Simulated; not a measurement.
# BrFH4Si3: what the fields show

Input file:

```
basis:
  gaussian:
    orbitals: def2-SVPD
crystal:
  periodic: [false, false, false]
  atoms:
    - symbol: Br
      position_ang: [-0.887977, -0.728590, -3.753077]
    - symbol: F
      position_ang: [-2.218026, 1.912660, -2.266055]
    - symbol: Si
      position_ang: [-2.638742, 0.343020, -1.997200]
    - symbol: Si
      position_ang: [-0.406081, -0.414641, -1.475933]
    - symbol: Si
      position_ang: [1.470422, 0.985606, -1.504796]
    - symbol: H
      position_ang: [-0.116224, -1.795342, -0.975466]
    - symbol: H
      position_ang: [1.087657, 2.228728, -2.234885]
    - symbol: H
      position_ang: [2.634702, 0.333396, -2.176926]
    - symbol: H
      position_ang: [1.842971, 1.322382, -0.095895]
hamiltonian:
  xc: pbe0
output: {forces: true, orbitals: {seedname: orbitals}}
```

Run with:

```sh
dft run input.yaml --threads 2 --pin off --max-ram 4350MiB --events-out events.jsonl --progress --plain --runs-dir runs
```

Geometry: PBE0-D3(BJ)/def2-SVP.

Level of theory: isolated molecule in a Gaussian basis; Kohn-Sham density functional theory, functional PBE0.

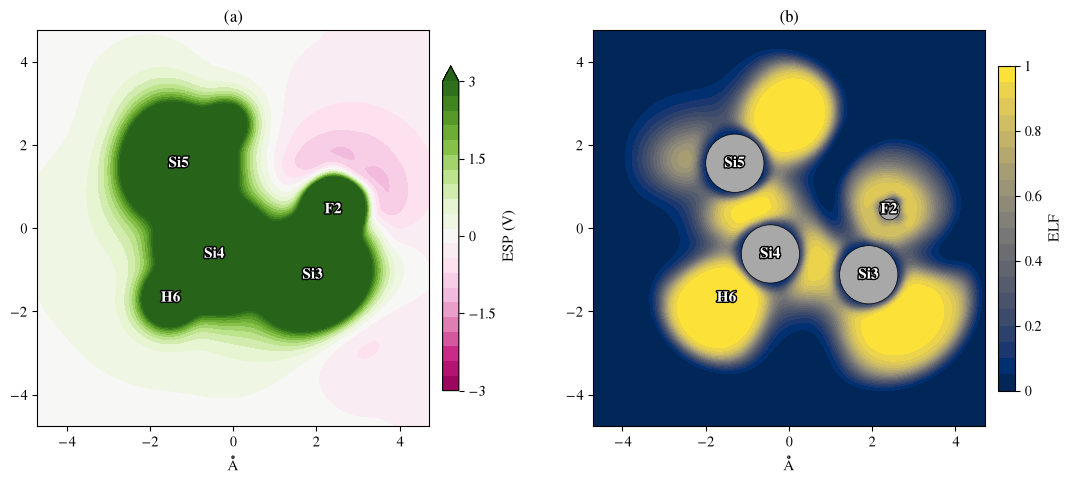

Figure 1. (a) electrostatic potential; (b) ELF on the plane of atoms F2, Si3 and Si4. Grey discs cover the atomic cores in the ELF map.

**Read the bonding off the picture.**

The section cuts through F, Si and H sites.
Si–F (1.65 Å): the ELF peaks at about 0.85 in the valence shell of F, 0.6 Å from its nucleus, and is about 0.45 at the midpoint.
Si–Si (2.34 Å): the ELF peaks at about 1 between the atoms: a covalent bond.
Si–H (1.50 Å): the ELF climbs to about 1 towards the hydrogen, as it does in any bond to H.
Si–Si (2.41 Å): the ELF peaks at about 0.95 between the atoms, as expected for a shared electron pair.
The ELF also peaks beside Si3 and F2, away from the bonds: lone-pair regions.
In this plane, outside the dense part of the molecule, the potential is most negative (−1.1 V) near F2.

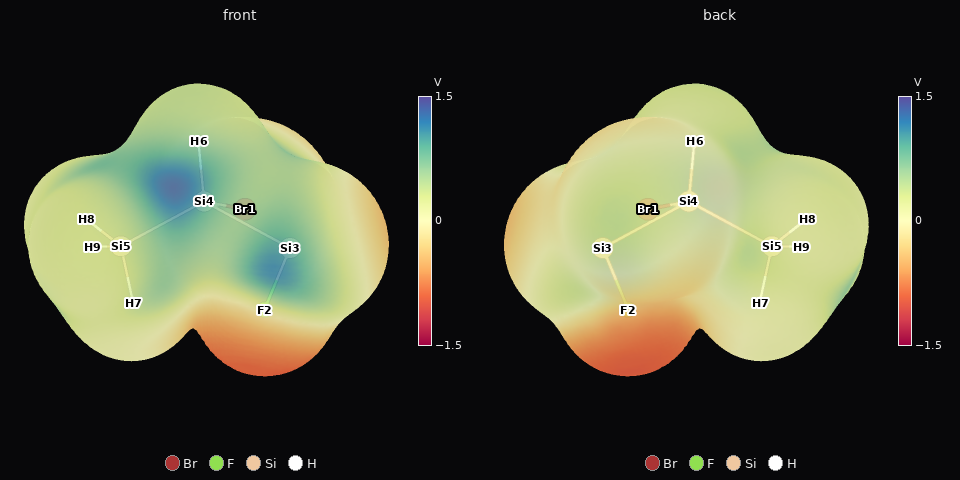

Figure 2. The electrostatic potential painted on the density surface at 0.001 e/bohr³, seen from the front and from behind; red is negative and blue positive.

**Where is the surface potential most negative and most positive?**

The most negative region (about −0.9 V, or −21 kcal/mol for a unit charge) lies over F2, the most positive (about +1.2 V, or +28 kcal/mol for a unit charge) over Si4. Br1 shows a σ-hole: about +0.3 V, or +7 kcal/mol for a unit charge at the tip opposite its bond, against about −0.2 V on its flanks.

**How polar is the molecule by this calculation?**

Its dipole moment is 1.86 D.

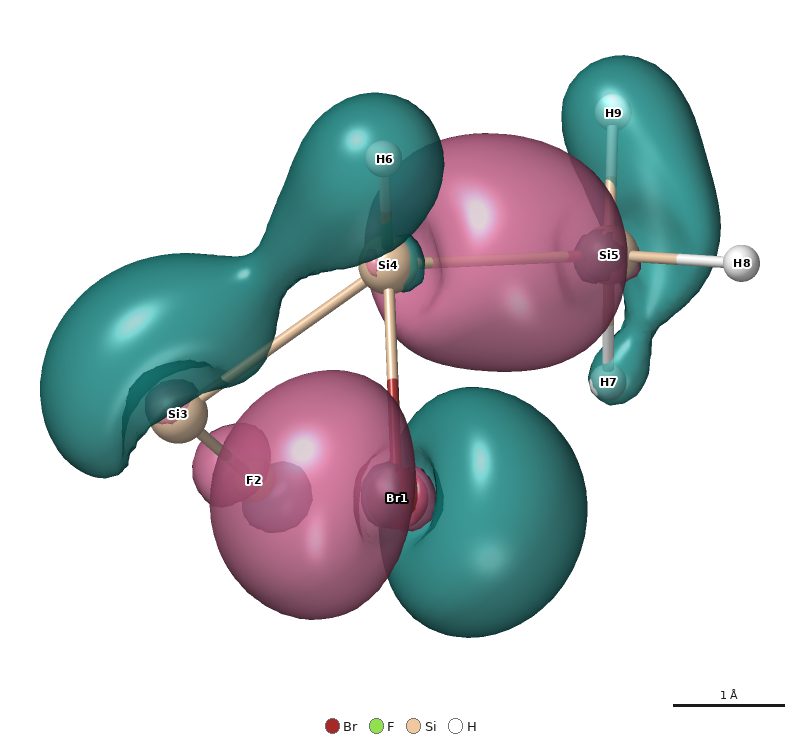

Figure 3. The HOMO−1 at ±0.1 Å⁻³ᐟ² (teal and pink are the two phases), seen at an oblique angle.

**What is the character of this orbital?**

Its weight (Hirshfeld) is mainly on Br1 (about 45 %), Si4 (about 15 %), Si5 (about 15 %) and Si3 (about 10 %). Its energy is −8.39 eV.

Cost: the run behind this (9 atoms in its input) needed 8.4 s of wall time on 2 threads of Intel Xeon Platinum 8375C (Ice Lake). The host was shared with other jobs. The program was a development build.
